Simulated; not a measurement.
# What other settings do to the phonons of Ta2NF2 monolayer

Which inputs matter for the phonons of Ta2NF2 monolayer, and which break the run?

Main program and level: unnamed code; DFT PBEsol, scalar-relativistic, plane waves, PAW.

## Step 1: The structure

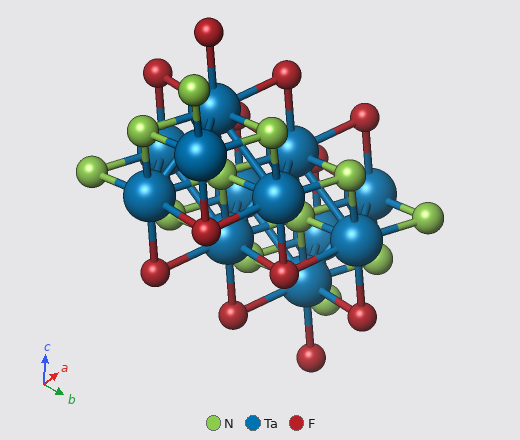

The cell as given, from a free direction (nitrogen green, tantalum blue, fluorine red). 2×3×1 cells are drawn. Some periodic images of atoms are drawn too.

The cell holds 5 atoms: 1 N, 2 Ta and 2 F. Its edges and angles: a = 3.255 Å, b = 3.255 Å, c = 33.200 Å, α = 90.0°, β = 90.0°, γ = 120.0°. Vacuum lies along c.

## Step 2: Zone-centre response

The cell comes from relaxations at this level that are not shown. The zone centre comes first: it holds the modes that light can see, as far as symmetry allows. No field response is asked, since the mesh shows no gap.

input.yaml

```yaml
crystal:
  lattice:
    - [3.2550074214, 0.0, 0.0]
    - [-1.6275037107, 2.8189191164, 0.0]
    - [0.0, 0.0, 33.2]
  atoms:
    - { symbol: "N", position: [0.0, 0.0, 0.3012048193] }
    - { symbol: Ta, position: [0.3333333333, 0.6666666667, 0.3310790105] }
    - { symbol: Ta, position: [0.6666666667, 0.3333333333, 0.2713306281] }
    - { symbol: F, position: [0.6666666667, 0.3333333333, 0.3707335699] }
    - { symbol: F, position: [0.3333333333, 0.6666666667, 0.2316760686] }
  periodic: [true, true, false]
kpoints:
  mp_grid: { grid: [12, 12, 1] }
hamiltonian:
  xc: pbesol
scf:
  occupations: { method: methfessel_paxton, width: 0.15 }
output:
  eigenvalues: true
phonons:
  method: dfpt
```

Launch:

```console
> dft run input.yaml --threads 8 --pin off --max-ram 14336MiB --backend cpu --events-out ev --progress --plain --runs-dir out
```

Numbers of over 12 decimals in the logs are rounded to 6 here.

What it wrote:

```text
Warning: crystal.symmetry: narrowed to the stabiliser of the run's FFT grids — unitary ops 12 → 6. A phonons.method: dfpt run fills in the rows of the dynamical matrix that it does not solve by its symmetry operations, which is exact only for operations that map its FFT grids onto themselves: filled in by any other, the frequencies could depend on the order in which like atoms are typed, or, by more than the grids' own error, on where the crystal sits among the grids' points. Excluded: 6 operations. The run can therefore solve more perturbations, solve them on more k-points, or both, and cost more. [rest of the remark cut]
Engine: dft, aarch64-unknown-linux-gnu
Pseudopotentials: kind: paw
Pseudopotential: N, paw, valence charge 5, recommended cutoff 420 eV (normal), N.paw
Pseudopotential: Ta, paw, valence charge 13, recommended cutoff 420 eV (normal), Ta.paw
Pseudopotential: F, paw, valence charge 7, recommended cutoff 420 eV (normal), F.paw
Functional definition: PBEsol
  exchange = pbesol_x
  correlation = pbesol_c
Crystal: 5 atoms, lattice volume = 304.630 Å³
Basis set: ecut = 420 eV, 6063 PW (Γ), exchange–correlation on 48×48×450 points (8 copies of the dense FFT grid, shifted against one another)
Bands: 28, of which v1, the nominal top of the filled ones, is band 23 counted from 1 (22 counted from 0)
Symmetry: 12 space group operations
k-points: 43 of 144 (irreducible under 2 space group operations, time reversal used)
Non-local potential: N, projectors of the file, l = 0: 2, l = 1: 2, l = 2: 1
Non-local potential: Ta, projectors of the file, l = 0: 3, l = 1: 2, l = 2: 2, l = 3: 1
Non-local potential: F, projectors of the file, l = 0: 2, l = 1: 2, l = 2: 1
PAW form: soft (Blöchl's): semilocal exchange-correlation on the pseudo side does not see the compensation charge
PAW frozen core: N, regenerated for the run's functional, and the local potential with it (the file was generated under x = pbe(κ = 0.804, μ = 0.219515), c = pbe(β = 0.066725))
PAW frozen core: Ta, regenerated for the run's functional, and the local potential with it (the file was generated under x = pbe(κ = 0.804, μ = 0.219515), c = pbe(β = 0.066725))
PAW frozen core: F, regenerated for the run's functional, and the local potential with it (the file was generated under x = pbe(κ = 0.804, μ = 0.219515), c = pbe(β = 0.066725))
PAW one-centre angular grid: N, 110 points (default); XC on 64 Gauss nodes
PAW one-centre angular grid: Ta, 590 points (default); XC on 64 Gauss nodes
PAW one-centre angular grid: F, 110 points (default); XC on 64 Gauss nodes
Initial density: superposition of atomic densities (neutral atoms: chi_scale 0, normalization atom), corrected by the library's trained network
Initial wavefunctions: pseudopotential atomic-orbital guess
Functional: x = pbesol(κ = 0.804, μ = 0.123457), c = pbesol(β = 0.046)
SCF iter   1: F=—  HF=-21594.792018 eV  |F-HF|=—  |Δ(HF+E_count)|=         —  Δρ=7.79e-3  dr2=1.92e-1  ethr=1.77e-3  ⟨swp⟩=11.5  Hψ=8805  notcnv=0
preconditioner: auto → LDOS  [insulator: Δε(μ)=0.173 eV  Ē_g=9.259 eV  σ=0.150 eV  W_gap=0.65  n_scr=20 (ndim 8)  ℏωp=10.6 eV  f_vac=0.784  D(μ)=1.44/eV (n_scr^D=8)  ε∞_Penn≈2.3  β→1.0]
SCF iter   2: F=—  HF=-21594.769769 eV  |F-HF|=—  |Δ(HF+E_count)|=   2.22e-2  S|Δr|=    0.00e0  Δρ=6.28e-3  dr2=8.38e-2  ethr=4.26e-4  ⟨swp⟩=3.2  Hψ=2928  notcnv=0  defer=31
SCF iter   3: F=—  HF=-21594.750317 eV  |F-HF|=—  |Δ(HF+E_count)|=   1.95e-2  S|Δr|=    0.00e0  Δρ=1.45e-3  dr2=3.68e-3  ethr=1.86e-4  ⟨swp⟩=2.8  Hψ=2368  notcnv=0  defer=31
SCF iter   4: F=—  HF=-21594.749464 eV  |F-HF|=—  |Δ(HF+E_count)|=   8.54e-4  S|Δr|=    0.00e0  Δρ=1.54e-4  dr2=6.68e-5  ethr=8.19e-6  ⟨swp⟩=4.0  Hψ=3095  notcnv=0  defer=31
SCF iter   5: F=—  HF=-21594.749484 eV  |F-HF|=—  |Δ(HF+E_count)|=   2.01e-5  S|Δr|=    0.00e0  Δρ=4.12e-5  dr2=4.99e-6  ethr=1.48e-7  ⟨swp⟩=3.4  Hψ=2729  notcnv=0  defer=31
SCF iter   6: F=—  HF=-21594.749487 eV  |F-HF|=—  |Δ(HF+E_count)|=   3.66e-6  S|Δr|=    0.00e0  Δρ=1.01e-5  dr2=2.28e-7  ethr=1.11e-8  ⟨swp⟩=3.8  Hψ=2852  notcnv=0  defer=31
SCF iter   7: F=—  HF=-21594.749311 eV  |F-HF|=—  |Δ(HF+E_count)|=   1.76e-4  S|Δr|=    0.00e0  Δρ=2.71e-6  dr2=1.58e-8  ethr=5.08e-10  ⟨swp⟩=3.6  Hψ=2835  notcnv=0  defer=31
SCF iter   8: F=—  HF=-21594.749311 eV  |F-HF|=—  |Δ(HF+E_count)|=   8.00e-8  S|Δr|=    0.00e0  Δρ=4.54e-7  dr2=4.44e-10  ethr=3.52e-11  ⟨swp⟩=3.8  Hψ=2779  notcnv=0  defer=31
SCF iter   9: F=—  HF=-21594.749311 eV  |F-HF|=—  |Δ(HF+E_count)|=   4.67e-9  S|Δr|=    0.00e0  Δρ=1.02e-7  dr2=2.39e-11  ethr=1.00e-12  ⟨swp⟩=3.5  Hψ=2770  notcnv=0  defer=31
SCF iter  10: F=-21594.749311 eV  HF=-21594.749311 eV  |F-HF|=2.26e-10  |Δ(HF+E_count)|=  1.78e-10  S|Δr|=    0.00e0  Δρ=2.28e-8  dr2=6.04e-13  ethr=1.00e-12  ⟨swp⟩=21.3  Hψ=10479  notcnv=0
SCF 1 converged in 10 iterations: F = -21594.749311 eV  dr2 = 6.04e-13
  greatest PAW one-centre occupation: 1.000 electrons in one spin orbital (limit 2), on the Ta atom at site 2 (counted from 0), in its partial waves of l = 0
DFPT response loops at Γ: preconditioner auto → none (partly filled bands, converged f_vac=0.786); β = 0.50; Broyden in place of MSR1
SCF converged after 10 iterations
Stability not checked: this state was not tested for a lower state beside it, because cold or Methfessel-Paxton smearing, or corrected tetrahedra, fill the levels in a way that the test cannot read (fill_not_monotonic; see scf.lower_state_search)
Free energy (F): -21594.749311 eV
Harris-Foulkes:  -21594.749311 eV  (|F-HF|=2.26e-10)
Internal energy: -21594.750456 eV  (E = F + TS)
E sigma→0 (E₀):  -21594.749598 eV
Entropy (-TS):   0.001145 eV (0.229 meV/atom)
Fermi energy:    -3.439903 eV
--- Per-component energies (eV) ---
  E_band       = -1157.237580
  E_kinetic    = 1283.772649
  E_local      = -132363.116098  (includes V_loc(G=0)·N_el)
  E_nonlocal   = 229.715014
  E_hartree    = 65381.636395
  E_xc         = -652.057573
  E_vxc        = -688.166570  (∫ρ·V_xc dr)
  E_paw        = -17056.092369  (= ΣΔE_a)
  E_vpaw       = -382.719820  (= ΣTr[D̂ρ^β])
  E_aug_tail   = 0.004446  (compensation charges beyond the density's cutoff)
  E_ewald      = 61580.846803
  E_core_change = 0.540277  (= ΣΔE_core)
  E_smearing   = 0.001145  (= −TS)
  E_closure    = -0.000000  (closes the sum)
  Σ components = -21594.749311   (vs F -21594.749311, Δ=0.00e0)
--- Band table (eV; the first three rows and the last of 43) ---
  k-point 0: bands = [... 19 lower, -10.0516, -5.9646, -5.9646, -4.1415, -3.6194, -2.4009, -1.8686, -1.8686, ... 1 higher]
  k-point 1: bands = [... 19 lower, -10.0191, -6.1423, -5.8193, -3.9687, -3.2699, -2.6004, -2.3293, -1.8814, ... 1 higher]
  k-point 2: bands = [... 19 lower, -9.9984, -6.4958, -5.4116, -3.8626, -2.7952, -2.6275, -2.3589, -1.8292, ... 1 higher]
  k-point 42: bands = [... 19 lower, -10.1388, -6.1314, -5.5316, -3.3011, -1.7068, -1.6293, -1.1057, -0.7860, ... 1 higher]
--- Phonons (Γ-DFPT): 10 representative perturbations + reference, on 43 of 144 k-points (Σ response iterations 49) ---
  ASR residual: 3.174e-5 → 0.000e0 eV/Å²; symmetrization residual: 6.769e-6 eV/Å²
  The last average, over the group as it would stand without the narrowing to the FFT grids, took up to 3.818e-6 eV/Å² of the zone centre's force constants
  ASR residual per site (eV/Å²): 3.17e-5 2.53e-5 1.80e-5 1.80e-5 2.85e-5
  Γ frequencies (cm⁻¹): 0.00 0.00 0.00 122.42 122.42 192.90 192.90 212.17 212.17 235.06 350.83 373.72 437.30 648.44 648.44
  non-analytic LO–TO correction: not included (Born effective charges unavailable; polar crystals: no LO–TO splitting at Γ)
```

Elapsed: 58 s, on 8 threads of Arm Neoverse V2, shared host; peak memory 1.7 GiB.

In the SCF lines HF is the Harris–Foulkes energy and dr2 the Hartree energy of the density residual, in eV; the loop may stop once dr2 is under the threshold and the program's other checks hold. Hψ counts applications of the Hamiltonian.

This step gave:

| Item | Value |
| --- | --- |
| gap on the k-mesh | 0 eV |
| sum-rule residual before enforcement | 3.17e-5 eV/Å² |
| point group | -3m |
| area per atom | 1.835 Å² |
| highest optical mode at the zone centre (no LO-TO term) | 648.4 cm⁻¹ |
| lowest optical zone-centre mode | 122.4 cm⁻¹ |

Patterns of degenerate modes are one choice out of their space. Modes at Γ, with each element's share of the kinetic energy:

| mode | frequency (cm⁻¹) | symmetry | N % | Ta % | F % |
| --- | --- | --- | --- | --- | --- |
| 1 | 0.0 | acoustic | 3 | 87 | 9 |
| 2 | 0.0 | acoustic | 3 | 87 | 9 |
| 3 | 0.0 | acoustic | 3 | 87 | 9 |
| 4 | 122.4 | Eg | 0 | 76 | 24 |
| 5 | 122.4 | Eg | 0 | 76 | 24 |
| 6 | 192.9 | Eu | 0 | 9 | 91 |
| 7 | 192.9 | Eu | 0 | 9 | 91 |
| 8 | 212.2 | Eg | 0 | 24 | 76 |
| 9 | 212.2 | Eg | 0 | 24 | 76 |
| 10 | 235.1 | A1g | 0 | 80 | 20 |
| 11 | 350.8 | A2u | 11 | 12 | 77 |
| 12 | 373.7 | A1g | 0 | 20 | 80 |
| 13 | 437.3 | A2u | 86 | 0 | 14 |
| 14 | 648.4 | Eu | 97 | 3 | 0 |
| 15 | 648.4 | Eu | 97 | 3 | 0 |

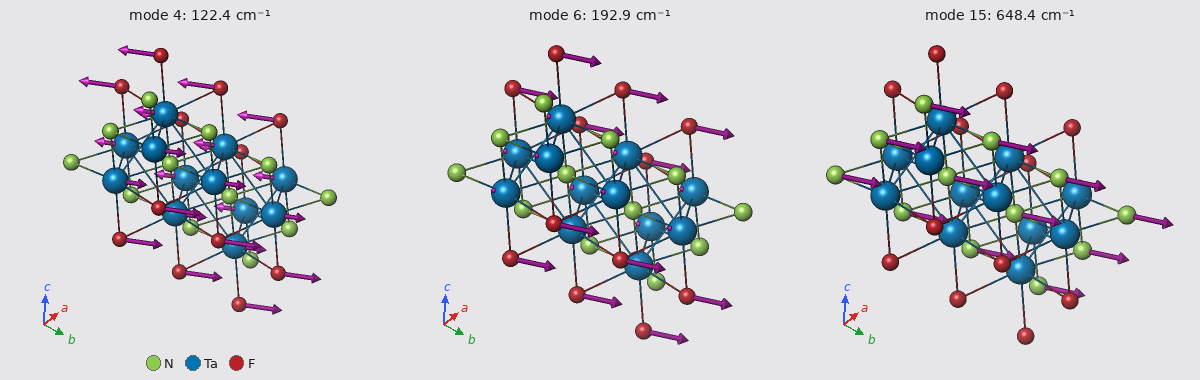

Displacement patterns of modes 4, 6 and 15 at Γ; arrows are exaggerated. 2×3×1 cells are drawn. Some periodic images of atoms are drawn too.

Before it was imposed, the acoustic sum rule was missed by 3.2e-5 eV/Å². Small misses are needed for a sound result but don't prove that mesh and cutoff are converged. The lowest optical mode is real, 122 cm⁻¹.

## Step 3: The dispersion

Stability and thermal properties need the whole zone. Linear response on a 6×6×1 q mesh gives force constants as far as a supercell of that size would.

input.yaml: that of step 2 with these lines changed.

```diff
@@ -22 +22,10 @@
   method: dfpt
+  qmesh: [6, 6, 1]
+  temperatures: { t_max: 1000, t_step: 50 }
+  qpath:
+    path:
+      - [0.0, 0.0, 0.0]
+      - [0.5, 0.0, 0.0]
+      - [0.33333333, 0.33333333, 0.0]
+      - [0.0, 0.0, 0.0]
+    npoints: 10
```

What it wrote:

```text
[...]
Crystal: 5 atoms, lattice volume = 304.630 Å³
Basis set: ecut = 420 eV, 6063 PW (Γ), exchange–correlation on 48×48×450 points (8 copies of the dense FFT grid, shifted against one another)
Bands: 28, of which v1, the nominal top of the filled ones, is band 23 counted from 1 (22 counted from 0)
Symmetry: 12 space group operations
k-points: 19 of 144 (irreducible under 6 space group operations, time reversal used)
[...]
SCF iter   1: F=—  HF=-21594.792148 eV  |F-HF|=—  |Δ(HF+E_count)|=         —  Δρ=7.76e-3  dr2=1.91e-1  ethr=1.77e-3  ⟨swp⟩=11.6  Hψ=3932  notcnv=0
[...]
SCF iter  10: F=-21594.749311 eV  HF=-21594.749311 eV  |F-HF|=1.06e-10  |Δ(HF+E_count)|=  2.11e-10  S|Δr|=    0.00e0  Δρ=2.77e-8  dr2=1.11e-12  ethr=1.00e-12  ⟨swp⟩=20.7  Hψ=4599  notcnv=0
SCF 1 converged in 10 iterations: F = -21594.749311 eV  dr2 = 1.11e-12
[...]
phonons: the bands overlap, so this run is a metal and interpolates without the dipole-dipole term. If the crystal is really an insulator or semiconductor, its LO-TO splitting is missing
NSCF: frozen V_eff on 19 k-points
WARN: eigensolver did not converge (k=1): 1 band(s) unlocked after 2 eigensolves, warm-restarted (20 sweeps on the last) at ethr=1.73e-12 eV (storage-precision floor; scheduled 1.00e-12 eV) (lowest unlocked band 27, counted from 0; max residual 5.81e-5 eV among the unlocked bands, 5.81e-5 eV over every band; other slots of this pass that fall short are told together in one closing line; warning suppressed until the next SCF loop or pass starts)
WARN: eigensolver did not converge in 4 slots of this pass, the one above among them; of largest residual over every band (k=3): 1 band(s) unlocked (lowest unlocked band 27, counted from 0; max residual 2.22e-4 eV among the unlocked bands, 2.22e-4 eV over every band); of lowest unlocked band (k=1): band 27
[...]
DFPT response loops at q = (0, 0, 0) (fractional): preconditioner auto → none (partly filled bands, converged f_vac=0.786); β = 0.50; Broyden in place of MSR1
[...]
SCF converged after 10 iterations
[...]
Free energy (F): -21594.749311 eV
[...]
Internal energy: -21594.750456 eV  (E = F + TS)
E sigma→0 (E₀):  -21594.749598 eV
Entropy (-TS):   0.001145 eV (0.229 meV/atom)
Fermi energy:    -3.439903 eV
[...]
--- Band table (eV; the first three rows and the last of 19) ---
  k-point 0: bands = [... 19 lower, -10.0516, -5.9646, -5.9646, -4.1415, -3.6194, -2.4009, -1.8686, -1.8686, ... 1 higher]
  k-point 1: bands = [... 19 lower, -10.0191, -6.1423, -5.8193, -3.9687, -3.2699, -2.6004, -2.3293, -1.8814, ... 1 higher]
  k-point 2: bands = [... 19 lower, -9.9984, -6.4958, -5.4116, -3.8626, -2.7952, -2.6275, -2.3589, -1.8292, ... 1 higher]
  k-point 18: bands = [... 19 lower, -10.1833, -5.1518, -5.1518, -5.0687, -1.3846, -1.3846, -1.1439, -0.1182, ... 1 higher]
--- Phonons (Γ-DFPT): 10 representative perturbations + reference (Σ response iterations 47) ---
  ASR residual: 4.888e-5 → 0.000e0 eV/Å²; symmetrization residual: 6.546e-6 eV/Å²
[...]
ASR residual per site (eV/Å²): 2.09e-5 4.89e-5 3.53e-5 1.21e-5 1.21e-5
[...]
--- Phonons (arbitrary-q DFPT): 7 irreducible q on the 6×6×1 mesh ---
  q = [0.0000, 0.0000, 0.0000] (star 1, of the zone-centre solve; hermiticity 4.46e-7, symmetrization 4.65e-14, taken by the last average 2.35e-7): -0.00 0.00 0.00 122.42 122.42 192.90 192.90 212.17 212.17 235.06 350.83 373.72 437.30 648.44 648.44
  q = [0.0000, 0.1667, 0.0000] (star 6, 15 solved perturbations on 78 of 144 k-point pairs; hermiticity 4.72e-7, symmetrization 5.51e-11, taken by the last average 3.14e-7): -65.47 -24.10 36.41 101.08 112.30 194.47 197.66 209.00 210.42 217.46 342.53 343.97 415.65 637.76 646.05
[...]
q = [0.1667, 0.1667, 0.0000] (star 6, 10 solved perturbations in 1110 linear systems a pass and spin channel, the states on 144 of 144 k-point pairs; hermiticity 3.35e-7, symmetrization 8.14e-11, taken by the last average 4.57e-7): -77.64 -55.93 92.97 96.06 127.78 183.11 195.66 198.61 207.22 214.63 324.65 338.03 408.66 648.19 650.76
[...]
sum rule: each row above includes the acoustic sum rule's correction from the zone centre's row sums; it moved no ω² by more than (0.64 cm⁻¹)²
  mesh force constants: q→R imaginary residual 2.85e-18; ASR residual 4.888e-5 → 0.000e0 eV/Å²; symmetrization residual 1.776e-14 eV/Å²
  interpolated dispersion: 31 rows × 15 modes
  density of states and harmonic sums: on the 24×24×1 q-mesh, interpolated from the force constants of a 6×6×1 supercell (no non-analytic term)
  largest difference from the sums on the solved wave vectors: F 2.13e-2 eV, S 2.76e-5 and C_V 6.28e-6 eV/K
  zero-point energy: 0.228251 eV/cell   skipped modes (ω ≤ 0): 116, of them read as no rigid motion or as one in doubt: 113 (1.901e0 modes/cell left out, lowest -148.48 cm⁻¹)   left out of the sums: 1.27e-1 of the cell's modes: C_V's classical limit lies that fraction below 3 k_B per atom; for a crystal, a wire or a layer, F and S can be off by more, and a phonons.interpolated_qmesh denser along its periods is the remedy for the sampling
```

The job ended after 13 min (8 threads; peak memory 3 GiB; 1.7 h of CPU time).

This step gave:

| Item | Value |
| --- | --- |
| sum-rule residual before enforcement | 4.89e-5 eV/Å² |
| lowest frequency on the path | -148.5 cm⁻¹ |
| highest frequency on the path or at a solved wavevector | 655.4 cm⁻¹ |
| lowest mode on the q mesh (acoustic modes at Γ apart) | -148.5 cm⁻¹ |

Frequencies (cm⁻¹) solved at each irreducible wavevector; negative means imaginary. Frequencies by wavevector, by row:

| q in reciprocal lattice units | star | mode 1 | mode 2 | mode 3 | mode 4 | mode 13 | mode 14 | mode 15 |
| --- | --- | --- | --- | --- | --- | --- | --- | --- |
| 0 0 0 | 1 | 0 | 0 | 0 | 122.4 | 437.3 | 648.4 | 648.4 |
| 0 0.1667 0 | 6 | -65.5 | -24.1 | 36.4 | 101.1 | 415.6 | 637.8 | 646 |
| 0 0.3333 0 | 6 | -93.9 | 18.6 | 101.5 | 114.8 | 419.4 | 648.8 | 655.4 |
| 0 -0.5 0 | 3 | -148.5 | 7.3 | 111.2 | 131.7 | 435.5 | 631.5 | 646.8 |
| 0.1667 0.1667 0 | 6 | -77.6 | -55.9 | 93 | 96.1 | 408.7 | 648.2 | 650.8 |
| 0.1667 0.3333 0 | 12 | -126.3 | -80.5 | 82.8 | 126.7 | 421.4 | 641.7 | 651.3 |
| 0.3333 0.3333 0 | 2 | -132.4 | -65.5 | -65.5 | 147.9 | 419.6 | 650.7 | 650.7 |

Symmetry leaves 7 wavevectors to solve. The lowest mode among them, the acoustic zeros apart, lies at q = (0, -0.5, 0) and is imaginary, 148.5i cm⁻¹, so the energy falls along it.

(Part 1 of 2 ends here.)

[Logs are printed without paths, hosts, clocks, repeated set-up lines and the standing remarks that a program may print on its own settings, such as how far it seeks lower states.]

[Hosts, paths, dates, database ids (printed as entryN), source tags and the programs' standing remarks are cut or masked in the printed files.]
